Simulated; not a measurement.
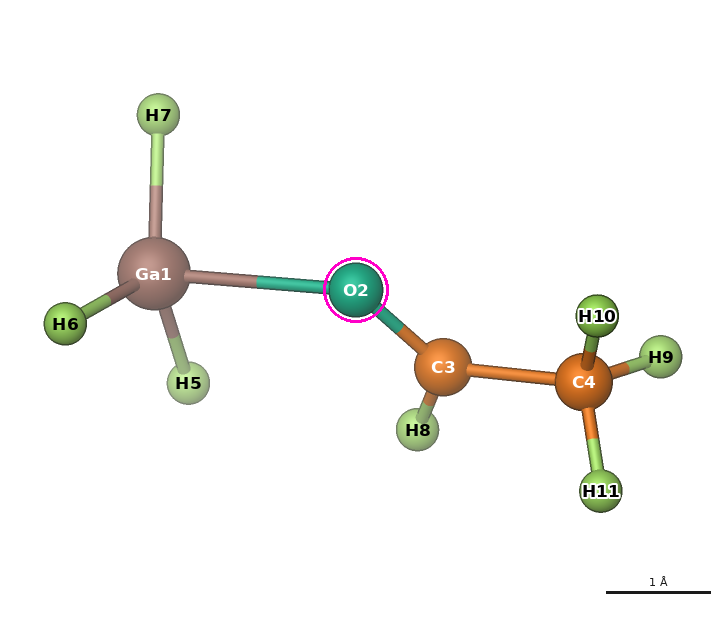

Orthographic view. Depth is shown by fading: the farther an atom, the more it takes the colour of the background. The computed structure is the end point of a PBE0-D4/def2-TZVP optimisation.

> Name the neighbours of the circled atom.

The circled atom is O2; it is bonded to Ga1, C3.

> What is the shortest path along bonds from the circled atom to H10?

O2–C3–C4–H10, 3 bonds; through space the two are 2.54 Å apart.

> Which atom is nearest the viewer?

H10, 1.4 Å in front of the mean position.

> Of C4 and H9, which is nearer the viewer?

C4; the bond to H9 points away from the viewer, so it looks shorter than its 1.09 Å.

A run of the PBE0-D4/def2-TZVP calculation behind this (11 atoms in its input) took 91 s on 4 threads of Arm Neoverse V1. The host was shared, so the time is rough. The program was a development build.
